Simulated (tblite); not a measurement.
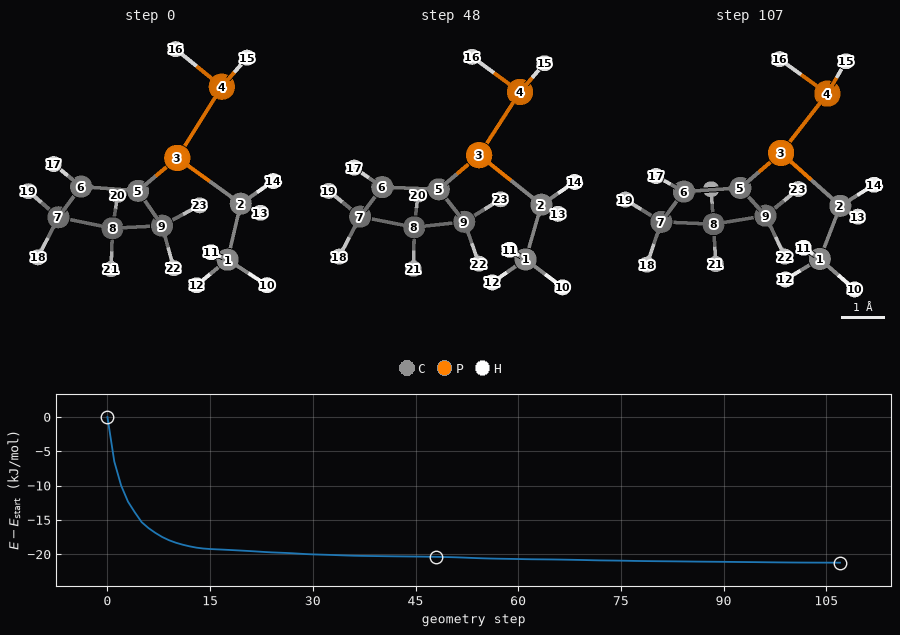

Frames of a relaxation of C₇H₁₄P₂, marked on the history of the run. Style: ball-and-stick. Shown from a free direction.

All numbers below come from GFN2-xTB geometry optimisation, gas phase (tblite 0.8.0). 

**What happens along the run?**

The atom that moves furthest after the best rigid fit is H22 (0.42 Å). By element the largest moves are H 0.42 Å, C 0.26 Å, P 0.26 Å. Near-neighbour distances that change, for instance: P3–P4 2.276 → 2.178 Å, C2–P3 1.840 → 1.870 Å, P4–H15 1.419 → 1.393 Å, C2–H13 1.110 → 1.093 Å. Bond angles that change, for instance: P3–P4–H15 98.9° → 92.7°, C2–P3–C5 103.3° → 99.5°, H15–P4–H16 95.4° → 92.1°. After 107 geometry steps the energy has fallen by 21.2 kJ/mol. From step 0 to 48: H atoms move most (0.20 Å), energy −20.4 kJ/mol. From step 48 to 107: H16 moves most (0.30 Å), energy −0.85 kJ/mol.

The GFN2-xTB geometry optimisation behind this (23 atoms in its input) took 1 s (wall time) on one thread of Intel Xeon Platinum 8488C, with a peak memory of 0.18 GiB. The host was shared, so the time is rough.
